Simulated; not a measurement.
# Lattice dynamics of BiBr3 (model cell, started as ReO3 type)

Task: relax BiBr3 (model cell, started as ReO3 type), then find its harmonic phonons.

Main program and level: unnamed code; DFT PBEsol, scalar-relativistic, plane waves, PAW.

The structure was built from a prototype and need not be the compound's stable phase.

### Step 1. The starting structure

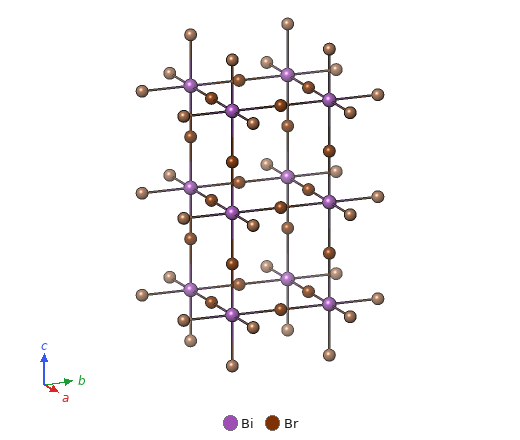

The cell as given, slightly off an axis (bismuth purple, bromine brown). 1×1×2 cells are drawn. Some periodic images of atoms are drawn too.

### Step 2. Relaxation, k-mesh 4×4×4

The cell and atoms are relaxed, since residual forces and stress would shift the frequencies.

Contents of input.yaml:

```yaml
crystal:
  lattice:
    - [5.8006, 0.0, 0.0]
    - [0.0, 5.8006, 0.0]
    - [0.0, 0.0, 5.8006]
  atoms:
    - { symbol: Bi, position: [0.0, 0.0, 0.0] }
    - { symbol: Br, position: [0.5, 0.0, 0.0] }
    - { symbol: Br, position: [0.0, 0.5, 0.0] }
    - { symbol: Br, position: [0.0, 0.0, 0.5] }
kpoints:
  mp_grid: { grid: [4, 4, 4] }
hamiltonian:
  xc: pbesol
scf:
  occupations: { method: gaussian, width: 0.02 }
output:
  forces: true
  stress: true
  eigenvalues: true
  write_density: true
  write_potential: true
  elf: true
  volumetric_format: npy
relax:
  adjacent_minimum: "off"
  f_tol: 0.005
  max_steps: 80
  cell: { stress_tol: 0.05 }
```

Launch:

```bash
$ dft run input.yaml --threads 4 --pin off --max-ram 7168MiB --backend cpu --events-out ev --progress --plain --runs-dir out
```

Numbers of over 12 decimals in the logs are rounded to 6 here.

Output:

```text
Engine: dft, aarch64-unknown-linux-gnu
Pseudopotentials: kind: paw
Pseudopotential: Bi, paw, valence charge 15, recommended cutoff 420 eV (normal), Bi.paw
Pseudopotential: Br, paw, valence charge 7, recommended cutoff 420 eV (normal), Br.paw
Functional definition: PBEsol
  exchange = pbesol_x
  correlation = pbesol_c
Crystal: 4 atoms, lattice volume = 195.173 Å³
Basis set: ecut = 420 eV, 3791 PW (Γ), exchange–correlation on 80×80×80 points (8 copies of the dense FFT grid, shifted against one another)
Bands: 22, of which v1, the nominal top of the filled ones, is band 18 counted from 1 (17 counted from 0)
Symmetry: 48 space group operations
Space group: Pm-3m (ITA 221), of the structure as read, at distance tolerance 5.8e-5 Å
k-points: 10 of 64
Non-local potential: Bi, projectors of the file, l = 0: 2, l = 1: 2, l = 2: 2, l = 3: 2
Non-local potential: Br, projectors of the file, l = 0: 2, l = 1: 2, l = 2: 2
PAW form: soft (Blöchl's): semilocal exchange-correlation on the pseudo side does not see the compensation charge
PAW frozen core: Bi, regenerated for the run's functional, and the local potential with it (the file was generated under x = pbe(κ = 0.804, μ = 0.219515), c = pbe(β = 0.066725))
PAW frozen core: Br, regenerated for the run's functional, and the local potential with it (the file was generated under x = pbe(κ = 0.804, μ = 0.219515), c = pbe(β = 0.066725))
PAW one-centre angular grid: Bi, 590 points (default); XC on 64 Gauss nodes
PAW one-centre angular grid: Br, 110 points (default); XC on 64 Gauss nodes
Initial density: superposition of atomic densities (neutral atoms: chi_scale 0, normalization atom), corrected by the library's trained network
Initial wavefunctions: pseudopotential atomic-orbital guess
Functional: x = pbesol(κ = 0.804, μ = 0.123457), c = pbesol(β = 0.046)
SCF iter   1: F=—  HF=-20453.611330 eV  |F-HF|=—  |Δ(HF+E_count)|=         —  Δρ=1.36e-3  dr2=6.10e-3  ethr=1.77e-3  ⟨swp⟩=8.4  Hψ=1288  notcnv=0
preconditioner: auto → Resta (q_TF=auto, 2.058 Å⁻¹)  ε∞=3.2  [insulator: Δε(μ)=0.784 eV  Ē_g=9.178 eV  σ=0.020 eV  W_gap=1.00  n_scr=26 (ndim 8)  ℏωp=13.6 eV  f_vac=0.285  D(μ)=0.00/eV (n_scr^D=0)  ε∞_Penn≈3.2  vacuum switching on, ρ_ref=6.1e-3 e/Å³]
SCF iter   2: F=—  HF=-20453.613716 eV  |F-HF|=—  |Δ(HF+E_count)|=   2.39e-3  Δρ=8.09e-4  dr2=2.22e-3  ethr=1.70e-5  ⟨swp⟩=3.8  Hψ=570  notcnv=0
SCF iter   3: F=—  HF=-20453.615741 eV  |F-HF|=—  |Δ(HF+E_count)|=   2.03e-3  Δρ=3.40e-4  dr2=1.70e-4  ethr=6.16e-6  ⟨swp⟩=3.5  Hψ=455  notcnv=0
SCF iter   4: F=—  HF=-20453.615702 eV  |F-HF|=—  |Δ(HF+E_count)|=   3.97e-5  Δρ=1.18e-4  dr2=2.85e-5  ethr=4.73e-7  ⟨swp⟩=2.0  Hψ=414  notcnv=0
SCF iter   5: F=—  HF=-20453.615714 eV  |F-HF|=—  |Δ(HF+E_count)|=   1.28e-5  Δρ=1.63e-5  dr2=7.71e-7  ethr=7.93e-8  ⟨swp⟩=3.0  Hψ=433  notcnv=0
SCF iter   6: F=—  HF=-20453.615716 eV  |F-HF|=—  |Δ(HF+E_count)|=   1.24e-6  Δρ=7.62e-6  dr2=1.34e-7  ethr=2.78e-10  ⟨swp⟩=13.6  Hψ=1959  notcnv=0
SCF iter   7: F=-20453.615716 eV  HF=-20453.615716 eV  |F-HF|=9.63e-9  |Δ(HF+E_count)|=   3.05e-8  Δρ=3.17e-6  dr2=1.83e-8  ethr=2.78e-10  ⟨swp⟩=9.5  Hψ=1580  notcnv=0
SCF 1 converged in 7 iterations: F = -20453.615716 eV  dr2 = 1.83e-8
  greatest PAW one-centre occupation: 0.990 electrons in one spin orbital (limit 2), on the Bi atom at site 0 (counted from 0), in its partial waves of l = 2
relax step   1: F+E_penalty+E_count = -20453.61571575 eV  Δ(F+E_penalty+E_count) = +0.000e0 eV  max|allowed force component| = 5.781e-30 eV/Å  Δτ_max = 0.0000 Å  P = -1.756 GPa  Ω = 195.173 Å³  (7 SCF iters, dr2 threshold 1.00e-7 eV, accepted)
Crystal: 4 atoms, lattice volume = 182.114 Å³
Basis set: ecut = 420 eV, 3575 PW (Γ), exchange–correlation on 80×80×80 points (8 copies of the dense FFT grid, shifted against one another)
Initial density: handed on by an earlier stage of this run
Initial wavefunctions: those handed on with the density
iter 1 solved again at ethr=3.12e-5 eV; its pass at ethr=3.10e-3 eV (dr2=1.12e-2 eV) is discarded
SCF iter   1: F=—  HF=-20453.700346 eV  |F-HF|=—  |Δ(HF+E_count)|=         —  Δρ=1.46e-3  dr2=1.05e-2  ethr=3.12e-5  ⟨swp⟩=2.4  Hψ=1555  notcnv=0
preconditioner: auto → Resta (q_TF=auto, 2.082 Å⁻¹)  ε∞=3.2  [insulator: Δε(μ)=0.573 eV  Ē_g=9.504 eV  σ=0.020 eV  W_gap=1.00  n_scr=26 (ndim 8)  ℏωp=14.0 eV  f_vac=0.266  D(μ)=0.00/eV (n_scr^D=0)  ε∞_Penn≈3.2]
SCF iter   2: F=—  HF=-20453.696990 eV  |F-HF|=—  |Δ(HF+E_count)|=   3.36e-3  Δρ=7.84e-4  dr2=2.03e-3  ethr=2.90e-5  ⟨swp⟩=3.4  Hψ=405  notcnv=0
SCF iter   3: F=—  HF=-20453.696300 eV  |F-HF|=—  |Δ(HF+E_count)|=   6.90e-4  Δρ=1.90e-4  dr2=1.54e-4  ethr=5.63e-6  ⟨swp⟩=2.8  Hψ=369  notcnv=0
SCF iter   4: F=—  HF=-20453.696296 eV  |F-HF|=—  |Δ(HF+E_count)|=   4.09e-6  Δρ=5.16e-5  dr2=9.94e-6  ethr=4.29e-7  ⟨swp⟩=2.9  Hψ=433  notcnv=0
SCF iter   5: F=—  HF=-20453.696299 eV  |F-HF|=—  |Δ(HF+E_count)|=   2.89e-6  Δρ=9.57e-6  dr2=4.80e-7  ethr=2.76e-8  ⟨swp⟩=2.0  Hψ=302  notcnv=0
SCF iter   6: F=-20453.696298 eV  HF=-20453.696298 eV  |F-HF|=7.43e-8  |Δ(HF+E_count)|=   6.81e-7  Δρ=2.35e-6  dr2=2.05e-8  ethr=1.11e-9  ⟨swp⟩=13.4  Hψ=1828  notcnv=0
SCF 2 converged in 6 iterations: F = -20453.696298 eV  dr2 = 2.05e-8
relax step   2: F+E_penalty+E_count = -20453.69629842 eV  Δ(F+E_penalty+E_count) = -8.058e-2 eV  max|allowed force component| = 4.566e-30 eV/Å  Δτ_max = 0.0000 Å  P = -0.079 GPa  Ω = 182.114 Å³  energy of the carried Pulay correction = +1.070e-3 eV  (6 SCF iters, dr2 threshold 4.00e-7 eV, accepted)
Crystal: 4 atoms, lattice volume = 181.545 Å³
iter 1 solved again at ethr=9.55e-8 eV; its pass at ethr=3.10e-3 eV (dr2=3.44e-5 eV) is discarded
SCF iter   1: F=—  HF=-20453.696545 eV  |F-HF|=—  |Δ(HF+E_count)|=         —  Δρ=6.82e-5  dr2=2.39e-5  ethr=9.55e-8  ⟨swp⟩=3.2  Hψ=1423  notcnv=0
preconditioner: auto → Resta (q_TF=auto, 2.083 Å⁻¹)  ε∞=3.2  [insulator: Δε(μ)=0.596 eV  Ē_g=9.545 eV  σ=0.020 eV  W_gap=1.00  n_scr=26 (ndim 8)  ℏωp=14.1 eV  f_vac=0.268  D(μ)=0.00/eV (n_scr^D=0)  ε∞_Penn≈3.2]
SCF iter   2: F=—  HF=-20453.696500 eV  |F-HF|=—  |Δ(HF+E_count)|=   4.46e-5  Δρ=3.69e-5  dr2=4.99e-6  ethr=6.64e-8  ⟨swp⟩=2.6  Hψ=377  notcnv=0
SCF iter   3: F=—  HF=-20453.696466 eV  |F-HF|=—  |Δ(HF+E_count)|=   3.41e-5  Δρ=8.36e-6  dr2=3.14e-7  ethr=1.39e-8  ⟨swp⟩=2.8  Hψ=365  notcnv=0
SCF iter   4: F=—  HF=-20453.696466 eV  |F-HF|=—  |Δ(HF+E_count)|=   6.70e-8  Δρ=2.43e-6  dr2=2.63e-8  ethr=8.72e-10  ⟨swp⟩=3.0  Hψ=415  notcnv=0
SCF iter   5: F=-20453.696466 eV  HF=-20453.696466 eV  |F-HF|=3.12e-9  |Δ(HF+E_count)|=   9.08e-9  Δρ=6.16e-7  dr2=1.54e-9  ethr=4.29e-11  ⟨swp⟩=9.9  Hψ=1554  notcnv=0
SCF 3 converged in 5 iterations: F = -20453.696466 eV  dr2 = 1.54e-9
relax step   3: F+E_penalty+E_count = -20453.69646593 eV  Δ(F+E_penalty+E_count) = -1.675e-4 eV  max|allowed force component| = 6.705e-30 eV/Å  Δτ_max = 0.0000 Å  P = +0.012 GPa  Ω = 181.545 Å³  energy of the carried Pulay correction = +1.118e-3 eV  (5 SCF iters, dr2 threshold 1.54e-8 eV, accepted)
Initial wavefunctions: pseudopotential atomic-orbital guess (no wavefunctions were taken with the density)
iter 1 solved again at ethr=4.16e-7 eV; its pass at ethr=3.10e-3 eV (dr2=1.50e-4 eV) is discarded
SCF iter   1: F=—  HF=-20453.695265 eV  |F-HF|=—  |Δ(HF+E_count)|=         —  Δρ=5.20e-5  dr2=8.32e-7  ethr=4.16e-7  ⟨swp⟩=3.8  Hψ=1992  notcnv=0
preconditioner: auto → Resta (q_TF=auto, 2.083 Å⁻¹)  ε∞=3.2  [insulator: Δε(μ)=0.597 eV  Ē_g=9.546 eV  σ=0.020 eV  W_gap=1.00  n_scr=26 (ndim 8)  ℏωp=14.1 eV  f_vac=0.268  D(μ)=0.00/eV (n_scr^D=0)  ε∞_Penn≈3.2]
SCF iter   2: F=—  HF=-20453.695237 eV  |F-HF|=—  |Δ(HF+E_count)|=   2.82e-5  Δρ=2.62e-5  dr2=1.93e-7  ethr=2.31e-9  ⟨swp⟩=2.2  Hψ=394  notcnv=0
SCF iter   3: F=—  HF=-20453.695237 eV  |F-HF|=—  |Δ(HF+E_count)|=   4.24e-7  Δρ=2.73e-6  dr2=3.57e-9  ethr=5.37e-10  ⟨swp⟩=2.8  Hψ=387  notcnv=0
SCF iter   4: F=—  HF=-20453.695237 eV  |F-HF|=—  |Δ(HF+E_count)|=   3.74e-9  Δρ=2.43e-7  dr2=1.60e-10  ethr=9.92e-12  ⟨swp⟩=2.0  Hψ=341  notcnv=0
SCF iter   5: F=-20453.695237 eV  HF=-20453.695237 eV  |F-HF|=4.00e-11  |Δ(HF+E_count)|=  1.60e-10  Δρ=7.34e-8  dr2=1.14e-11  ethr=1.00e-12  ⟨swp⟩=7.9  Hψ=1323  notcnv=0
SCF 4 converged in 5 iterations: F = -20453.695237 eV  dr2 = 1.14e-11
relax step   4: F+E_penalty+E_count = -20453.69523724 eV  Δ(F+E_penalty+E_count) = +1.229e-3 eV  max|allowed force component| = 6.015e-30 eV/Å  Δτ_max = 0.0000 Å  P = +0.014 GPa  Ω = 181.545 Å³  stress off target by 1.40e-2 GPa  SCF on the basis re-selected at this cell (its energy is not comparable with the rows above)  (5 SCF iters)
basis re-selected at this cell: Δ(F+E_penalty+E_count) = +1.229e-3 eV, ΔP = +0.002 GPa vs the last step (what re-selecting the basis moved, of the pressure what is left beyond the Pulay correction that the steps carried, after the strain that the cell walked since its last selection, with what the two solves' SCF thresholds leave and, on support functions, any second-order correction that the steps lacked; it is no m [...]
WARN: The input density's exchange-correlation potential varies sharply where the density is thin. Do not read a vacuum level from v_tot or v_xc, or from such a field of the output density. On a cell that repeats whose density bears no net charge and no dipole along the vacuum's axis use v_es (v_loc + v_h of the components); under efield.dipole_correction with no amplitude use v_es + v_field, which holds any external [...]
SCF converged after 5 iterations
Free energy (F): -20453.695237 eV
Harris-Foulkes:  -20453.695237 eV  (|F-HF|=4.00e-11)
Internal energy: -20453.695237 eV  (E = F + TS)
E sigma→0 (E₀):  -20453.695237 eV
Fermi energy:    1.216115 eV
--- Per-component energies (eV) ---
  E_band       = -339.401982
  E_kinetic    = 699.507997
  E_local      = -3444.714351  (includes V_loc(G=0)·N_el)
  E_nonlocal   = 776.945685
  E_hartree    = 1202.750068
  E_xc         = -933.815824
  E_vxc        = -453.953599  (∫ρ·V_xc dr)
  E_paw        = -17118.052864  (= ΣΔE_a)
  E_vpaw       = -322.687390  (= ΣTr[D̂ρ^β])
  E_aug_tail   = -0.000433  (compensation charges beyond the density's cutoff)
  E_ewald      = -1636.682079
  E_core_change = 0.366563  (= ΣΔE_core)
  E_smearing   = -0.000000  (= −TS)
  E_closure    = -0.000000  (closes the sum)
  Σ components = -20453.695237   (vs F -20453.695237, Δ=0.00e0)
--- Forces (eV/Å), atoms counted from 1 ---
  atom   1  Bi     0.00000000    -0.00000000     0.00000000
  atom   2  Br     0.00000000    -0.00000000    -0.00000000
  atom   3  Br    -0.00000000     0.00000000     0.00000000
  atom   4  Br    -0.00000000    -0.00000000     0.00000000
  max |Σ_I F_I| component: 9.60e-30 eV/Å
--- Stress (GPa, compression-positive) ---
        0.013992      -0.000000      -0.000000
       -0.000000       0.013992      -0.000000
       -0.000000      -0.000000       0.013992
  P = ⅓ Tr σ = 0.0140 GPa (0.140 kbar)
--- Band table (eV; the first three rows and the last of 10) ---
  k-point 0: bands = [... 14 lower, -0.3173, -0.3008, -0.3008, -0.3008, 6.0004, 6.6541, 6.6541, 6.6541]
  k-point 1: bands = [... 14 lower, -0.3855, -0.3460, -0.3055, -0.3055, 4.6854, 6.3377, 6.3377, 6.5103]
  k-point 2: bands = [... 14 lower, -0.4122, -0.3901, -0.3021, -0.3021, 2.6454, 6.1831, 6.1831, 7.5062]
  k-point 9: bands = [... 14 lower, 0.2710, 0.2710, 0.2710, 0.9178, 1.5152, 1.5152, 1.5152, 7.2066]
--- Relaxed structure (3 steps of the walk, 3 accepted, 1 SCFs on fresh bases) ---
  F+E_penalty+E_count = -20453.69523724 eV   max|allowed force component| = 6.015e-30 eV/Å   (the final SCF, on the basis selected at the relaxed cell)
  cell:  # Å, volume = 181.5447 Å³
    - [5.662321, 0, 0]
    - [0, 5.662321, 0]
    - [0, 0, 5.662321]
  atoms:
    - { symbol: Bi, position: [0, 0, 0] }
    - { symbol: Br, position: [0.500000, 0, 0] }
    - { symbol: Br, position: [0, 0.500000, 0] }
    - { symbol: Br, position: [0, 0, 0.500000] }
```

It took 14 s on 4 threads of Arm Neoverse N1, shared host; peak memory 0.46 GiB; 30 s of CPU time.

Step by step:

```csv
step,energy less that of the first step (eV),largest force component (eV/Å),pressure (GPa),volume (Å³)
1,0.0000,0.0000,-1.76,195.17
2,-0.0806,0.0000,-0.08,182.11
3,-0.0808,0.0000,0.01,181.54
4*,-0.0795,0.0000,0.01,181.54
```

Relaxation steps marked * repeat the geometry before them on a plane-wave basis chosen anew for their cell, so energy and pressure can jump there.

Forces are held to the 48 operations that the run works with; a distortion that breaks them can't arise in this run.

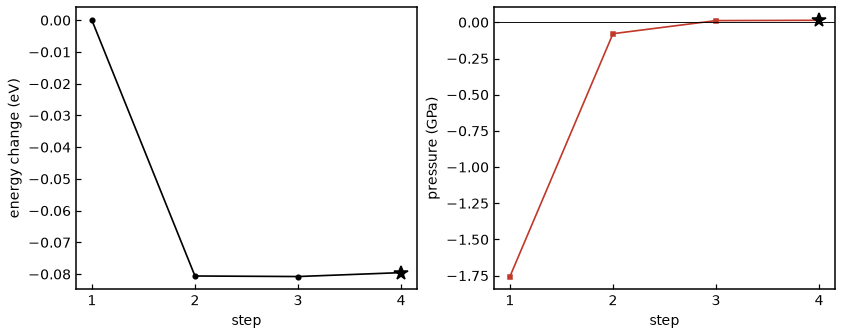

Energy and pressure along the relaxation. Stars mark steps on a basis chosen anew.

```csv
"conventional cell, symmetrised",before,after,change
a (Å),5.801,5.662,-2.4 %
b (Å),5.801,5.662,-2.4 %
c (Å),5.801,5.662,-2.4 %
volume (Å³/atom),48.79,45.39,-7.0 %
```

The relaxed structure:

```xyz
4
Lattice="5.6623 0.0000 0.0000 0.0000 5.6623 0.0000 0.0000 0.0000 5.6623" Properties=species:S:1:pos:R:3 pbc="T T T"
Bi    0.0000    0.0000    0.0000
Br    2.8312    0.0000    0.0000
Br    0.0000    2.8312    0.0000
Br    0.0000    0.0000    2.8312
```

This step gave:

```yaml
pressure: 0.01399 GPa
gap_on_the_k_mesh: 0.5974 eV
volume_per_atom: 45.39 Å³
direct_gap_on_mesh: 0.5974 eV
```

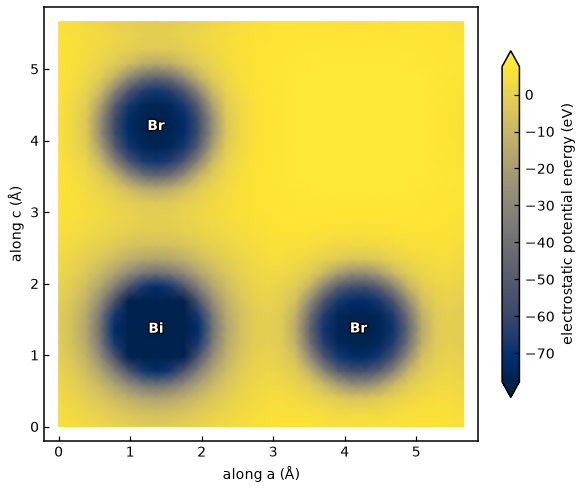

Electrostatic potential energy in the ac plane at fractional y = 0.000, with atoms of Bi and Br within 0.2 Å of it. With pseudopotentials it is smooth inside the atoms' cores, unlike the true potential. The map starts off the cell's origin, so that atoms lie inside it.

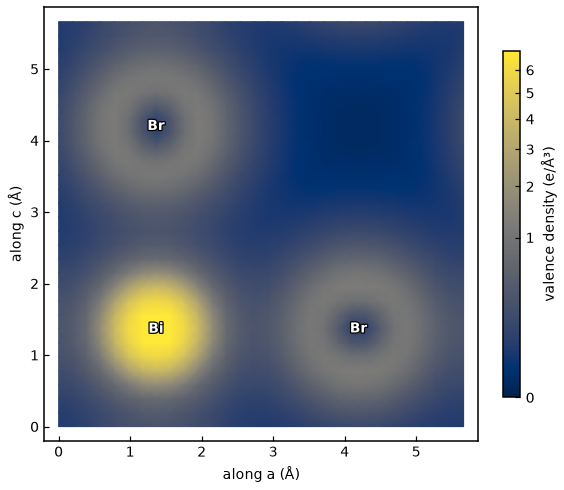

Valence density in the ac plane at fractional y = 0.000, with atoms of Bi and Br within 0.2 Å of it. It is the smooth field of the valence electrons, not physical close to the nuclei. The map starts off the cell's origin, so that atoms lie inside it. The colour scale is stretched toward low values.

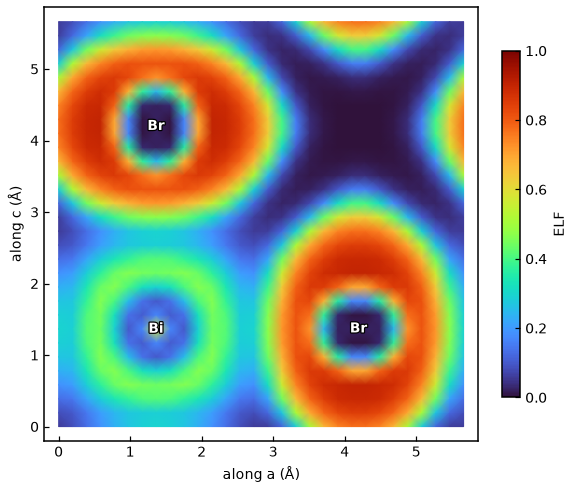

ELF in the ac plane at fractional y = 0.000, with atoms of Bi and Br within 0.2 Å of it. It is the smooth field of the valence electrons, not physical close to the nuclei. The map starts off the cell's origin, so that atoms lie inside it.

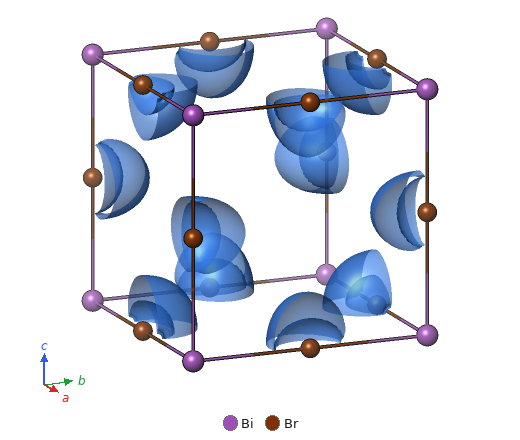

Surface of ELF = 0.82.

In this step the volume went from 48.79 to 45.39 Å³/atom.

### Step 3. Relaxation, k-mesh 6×6×6

The relaxation is repeated from its end, on the mesh and smearing that suit the cell and gap now reached.

Edit input.yaml of step 2 so:

```diff
@@ -2,5 +2,5 @@
   lattice:
-    - [5.8006, 0.0, 0.0]
-    - [0.0, 5.8006, 0.0]
-    - [0.0, 0.0, 5.8006]
+    - [5.6623213734, 0.0, 0.0]
+    - [0.0, 5.6623213734, 0.0]
+    - [0.0, 0.0, 5.6623213734]
   atoms:
@@ -11,3 +11,3 @@
 kpoints:
-  mp_grid: { grid: [4, 4, 4] }
+  mp_grid: { grid: [6, 6, 6] }
 hamiltonian:
```

Output:

```text
[...]
Crystal: 4 atoms, lattice volume = 181.545 Å³
Basis set: ecut = 420 eV, 3575 PW (Γ), exchange–correlation on 80×80×80 points (8 copies of the dense FFT grid, shifted against one another)
Bands: 22, of which v1, the nominal top of the filled ones, is band 18 counted from 1 (17 counted from 0)
Symmetry: 48 space group operations
[...]
k-points: 20 of 216
[...]
k-point 19: bands = [... 14 lower, 0.3146, 0.3146, 0.3146, 0.9973, 1.5896, 1.5896, 1.5896, 7.2444]
--- Relaxed structure (2 steps of the walk, 2 accepted, 1 SCFs on fresh bases) ---
[...]
cell:  # Å, volume = 180.3483 Å³
    - [5.649855, 0, 0]
    - [0, 5.649855, 0.0]
    - [0, 0.0, 5.649855]
  atoms:
    - { symbol: Bi, position: [0, 0, 0] }
    - { symbol: Br, position: [0.5, 0, 0] }
    - { symbol: Br, position: [0, 0.5, 0] }
    - { symbol: Br, position: [0, 0, 0.5] }
[key lines of the parts left out:]
SCF converged after 5 iterations
Free energy (F): -20453.768201 eV
Fermi energy:    1.293055 eV
P = ⅓ Tr σ = 0.0166 GPa (0.166 kbar)
```

Wall time 17 s (4 threads); peak memory 0.5 GiB.

The steps of the relaxation:

```csv
step,energy less that of the first step (eV),largest force component (eV/Å),pressure (GPa),volume (Å³)
1,0.0000,0.0000,-0.17,181.54
2,-0.0007,0.0000,0.02,180.35
3*,-0.0006,0.0000,0.02,180.35
```

Relaxation steps marked * repeat the geometry before them on a plane-wave basis chosen anew for their cell, so energy and pressure can jump there.

Forces are held to the 48 operations that the run works with; a distortion that breaks them can't arise in this run.

```csv
"conventional cell, symmetrised",before,after,change
a (Å),5.662,5.650,-0.2 %
b (Å),5.662,5.650,-0.2 %
c (Å),5.662,5.650,-0.2 %
volume (Å³/atom),45.39,45.09,-0.7 %
```

The relaxed structure:

```xyz
4
Lattice="5.6499 0.0000 0.0000 0.0000 5.6499 0.0000 0.0000 0.0000 5.6499" Properties=species:S:1:pos:R:3 pbc="T T T"
Bi    0.0000    0.0000    0.0000
Br    2.8249    0.0000    0.0000
Br    0.0000    2.8249    0.0000
Br    0.0000    0.0000    2.8249
```

Numbers from this step:

- pressure: 0.01660 GPa
- gap on the k-mesh: 0.5923 eV
- volume per atom: 45.09 Å³
- direct gap on mesh: 0.5923 eV

In this step the volume went from 45.39 to 45.09 Å³/atom.

(Continued in part 2 of 2.)

[Logs are printed without paths, hosts, clocks, repeated set-up lines and the standing remarks that a program may print on its own settings, such as how far it seeks lower states.]

[Hosts, paths, dates, database ids (printed as entryN), source tags and the programs' standing remarks are cut or masked in the printed files.]
